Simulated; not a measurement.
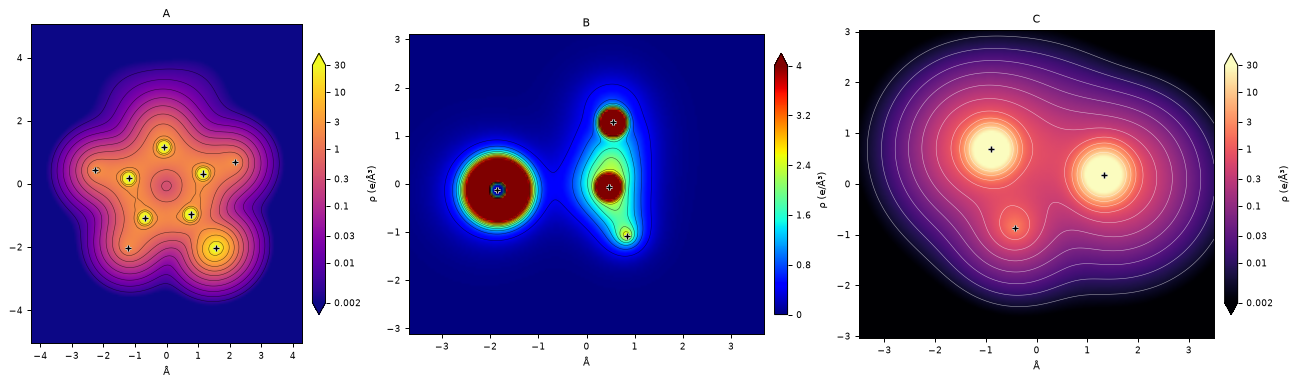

The total electron density of 3 systems, each on a plane through atoms (crosses mark nuclei in the plane).

Theory: isolated molecule in a Gaussian basis; Kohn-Sham density functional theory, functional PBE0.

System 1: AsGeH (SMILES [Ge]=[AsH]), the molecular plane. Geometry: BLYP-D3(BJ)/def2-SVP.

```xyz
3

As    1.2641   -0.2612    0.5228
Ge   -0.9623    0.2239    0.5794
H     0.4027   -0.3202   -0.8432
```

System 2: CHBIn (SMILES [B]=[CH][In]) (doublet), the molecular plane. Geometry: PBE0-D3(BJ)/def2-SVP; core potentials replace the inner electrons of In.

```yaml
atoms:
  - { symbol: C, position_ang: [0.4768, 0.3007, 0.3398] }
  - { symbol: B, position_ang: [0.3714, 1.6428, 0.1788] }
  - { symbol: In, position_ang: [-1.0316, -0.2297, -1.3311] }
  - { symbol: H, position_ang: [0.8463, -0.6204, 0.7828] }
```

System 3: C₅H₇FSi, the plane of atoms C3, C4 and H13. Geometry: B3LYP-D3(BJ)/def2-SVP.

```yaml
atoms:
  - { symbol: C, position_ang: [-0.2324, 0.8726, 1.1130] }
  - { symbol: C, position_ang: [0.1343, -0.2957, 0.5282] }
  - { symbol: C, position_ang: [0.1433, -0.0601, -0.9487] }
  - { symbol: C, position_ang: [-0.1644, 1.3965, -1.0956] }
  - { symbol: C, position_ang: [-0.4231, 1.9242, 0.1298] }
  - { symbol: F, position_ang: [-0.4164, 1.0808, 2.4166] }
  - { symbol: Si, position_ang: [-1.3068, -1.0495, -1.7211] }
  - { symbol: H, position_ang: [0.3429, -1.2405, 1.0267] }
  - { symbol: H, position_ang: [1.0600, -0.3875, -1.4705] }
  - { symbol: H, position_ang: [-1.0753, -2.5087, -1.5147] }
  - { symbol: H, position_ang: [-2.5771, -0.6343, -1.0688] }
  - { symbol: H, position_ang: [-1.3736, -0.7848, -3.1889] }
  - { symbol: H, position_ang: [-0.2061, 1.9183, -2.0521] }
  - { symbol: H, position_ang: [-0.7249, 2.9440, 0.3684] }
```

Q: Match each panel to its system.

A: Panel A is system 3, C₅H₇FSi: the plane holds C, F and H. C–F (1.33 Å): ρ at the midpoint is about 2.3 e/Å³. Panel B is system 2, CHBIn: the plane holds C, B, In and H. C–B (1.36 Å): ρ is about 1.9 e/Å³ halfway. Panel C is system 1, AsGeH: the plane holds As, Ge and H. Ge–As (2.28 Å): the density is about 0.67 e/Å³ at the midpoint.

Time and hardware: 3 timed runs behind this (inputs of 3 to 14 atoms) took 8.1 to 25 s of wall time each, on 1 to 2 threads of AMD EPYC (Zen 3). Launch command of the longest: `dft run input.yaml --threads 1 --pin off --max-ram 2610MiB --events-out events.jsonl --progress --plain --runs-dir runs`. The hosts were shared, and the program was a development build.
